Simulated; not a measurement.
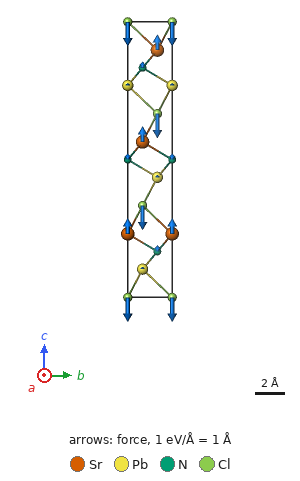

Starting geometry of solid SrPbNCl (a generated structure, set up in R3m) (coarse preliminary run) with the computed forces as blue arrows. A ball-and-stick model of the conventional cell (3 times the calculation's cell), seen along the a axis. Lengths and directions refer to the drawn axes.

The calculation used DFT LDA, scalar-relativistic, plane waves, PAW. Settings: plane-wave cutoff 420 eV; k-point mesh 6 × 6 × 6; occupations gaussian; smearing width 0.1 eV; no spin polarisation; cell and atoms relaxed; force threshold 0.05 eV/Å; at most 80 steps.

> Is this structure relaxed? If not, where do the atoms go?

It isn't relaxed: the largest force vector, on the Cl atom, is 1.73 eV/Å. The atoms end up moving mostly along the starting forces (cosine between the two patterns 0.86). The atom that moves furthest relative to the cell is the Cl atom (0.30 Å along −c). Largest moves by element: Cl 0.30 Å, Pb 0.17 Å, N 0.07 Å, Sr 0.06 Å. The drawn cell changes as follows: a = b 3.592 → 3.688 Å (+2.7 %), c 19.304 → 21.961 Å (+13.8 %); the volume changes by +19.9 %. Near-neighbour distances that change, for instance: Cl–Pb 2.867 → 3.453 Å, Pb–Sr 3.230 → 3.447 Å, N–Sr 2.415 → 2.549 Å, Sr–Sr 3.592 → 3.688 Å. Bond angles that change, for instance: N–Sr–Cl 167.2° → 171.7°, Sr–N–Sr 96.1° → 92.7°, N–Sr–N 96.1° → 92.7°. The space group stays R3m (No. 160). Over 6 accepted moves (8 points after the start) the energy falls by 0.888 eV per cell of the calculation. The largest force component goes from 1.7 to 0.014 eV/Å. The pressure goes from 17.04 to −0.08 GPa. At 2 points the geometry stayed and the basis and grid were re-selected for the new cell (energy shift of 35.3 meV per cell of the calculation at most each time).

Timing: the LDA cell relaxation behind this (4 atoms in its input) took 37 s (wall time) on one thread of Intel Xeon at 2.3 GHz. The command was `dft run input.yaml --threads 1 --pin off --max-ram 5120MiB --backend cpu --events-out ev --progress --plain --runs-dir out`. The host was shared, and the program was a development build.
